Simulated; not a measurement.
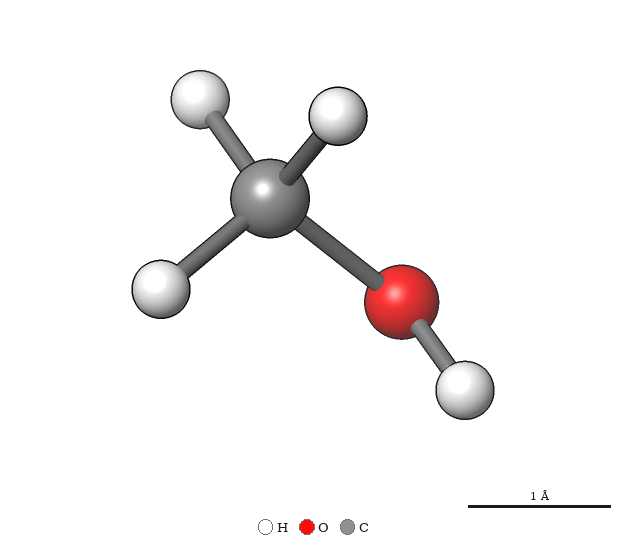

Ball-and-stick drawing of a structure. Every bond is drawn as one stick, whatever its order.

The computed structure is the end point of a PBE0-D4/def2-TZVP optimisation.

Identify the structure.

The molecule is CH4O. This geometry has Cs symmetry. Coordination: 1 O bent; 1 C tetrahedral.

More results for the same structure follow; atom numbers are the same in all pictures, views and colours differ.

Electronic properties

Properties computed with RKS PBE0-D4/def2-TZVPP.

Question: Give the HOMO energy (Kohn–Sham orbital) at this level.

Answer: −7.89 eV.

Question: What is the HOMO–LUMO gap?

Answer: 8.99 eV.

Dipole moment

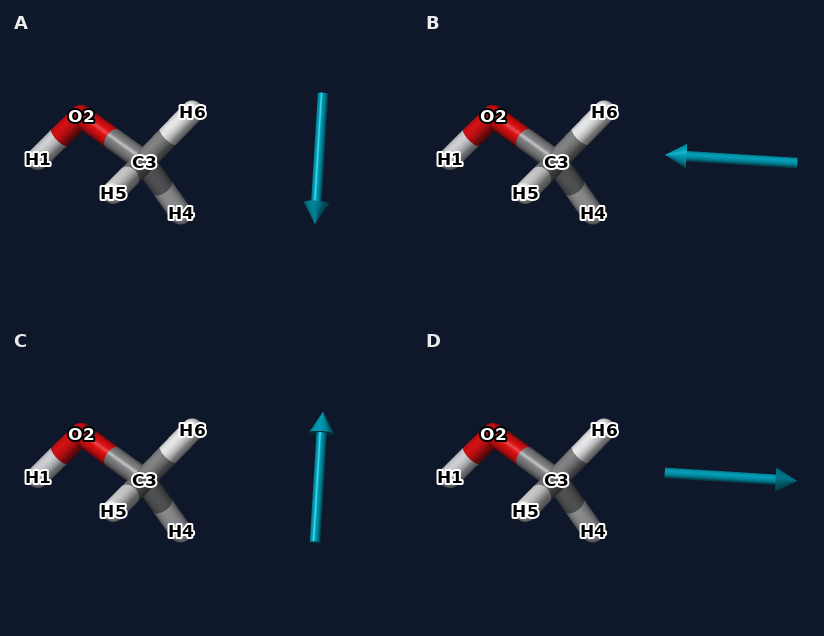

The same molecule four times, each with an arrow. Level of theory: RKS PBE0-D4/def2-TZVP.

Question: Which arrow points along the dipole moment, from the negative to the positive end?

Answer: A. The dipole moment is 1.67 D; it points from the side of O2, H6 to the side of H4, H5 (the outermost atoms at the two ends).

Charges

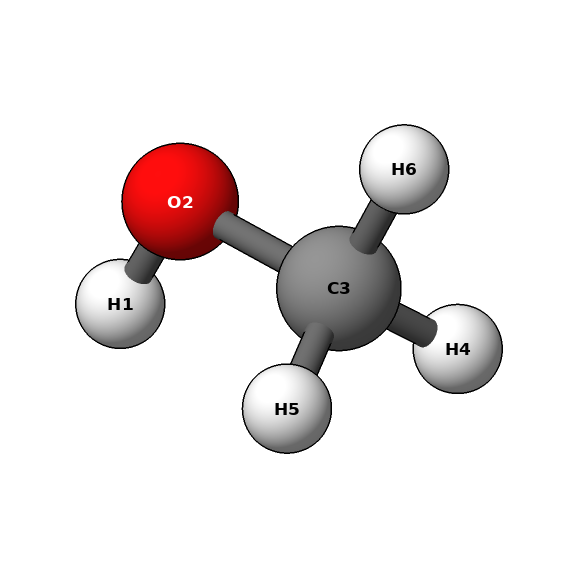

The questions are on Mulliken charges. Level of theory: RKS PBE0-D4/def2-TZVP.

List the Mulliken charges.

```tsv
atom	value (e)
H1	0.31
O2	−0.46
C3	−0.19
H4	0.11
H5	0.11
H6	0.13
```

Thermal motion

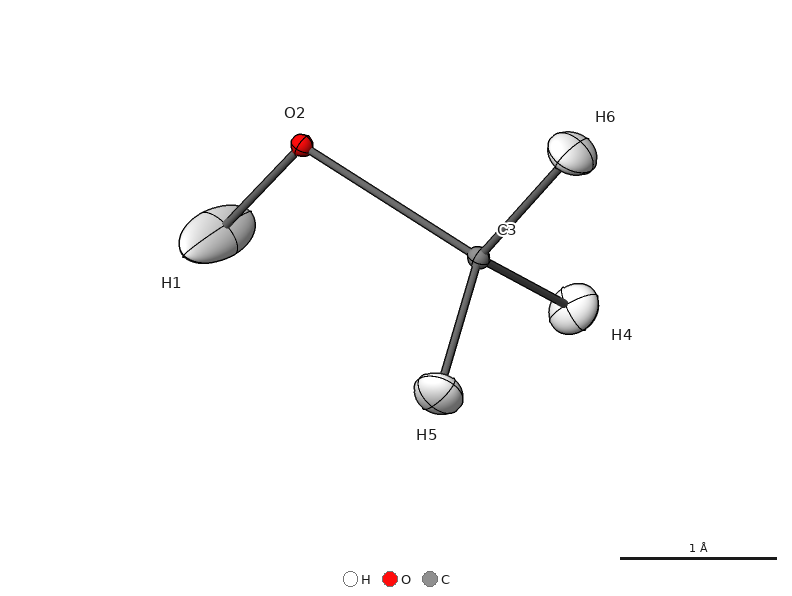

Displacement ellipsoids at the 50 % level, from the internal vibrations of the free molecule (harmonic, no overall translation or rotation; no half-axis is drawn under 0.075 Å). Vibrations computed with RKS PBE0-D4/def2-TZVP. Temperature: 400 K.

List U_eq and the three principal root-mean-square amplitudes for each kind of atom.

```csv
atom,U_eq (Å²),rms amplitudes (Å)
H1,0.0323,"0.064, 0.112, 0.283"
O2,0.00035,"0.009, 0.022, 0.022"
C3,0.00045,"0.017, 0.017, 0.028"
"H4, H5",0.0100,"0.072, 0.105, 0.117"
H6,0.0108,"0.072, 0.108, 0.124"
```

Mulliken values depend strongly on the basis set and can even reverse the polarity of a bond.

Wall times with 6 atoms in the input: PBE0-D4/def2-TZVPP, 0.45 s; PBE0-D4/def2-TZVP relaxation, 2.6 s; PBE0-D4/def2-TZVP vibrational analysis, 10 s. They ran on 4 threads of Arm Neoverse V2. Launch command: `dft run in.yaml --threads 4 --pin off --events-out ev --progress --plain --max-ram 9574MiB`. This isn't a like-for-like benchmark. The hosts were shared with other jobs. The program was a development build.
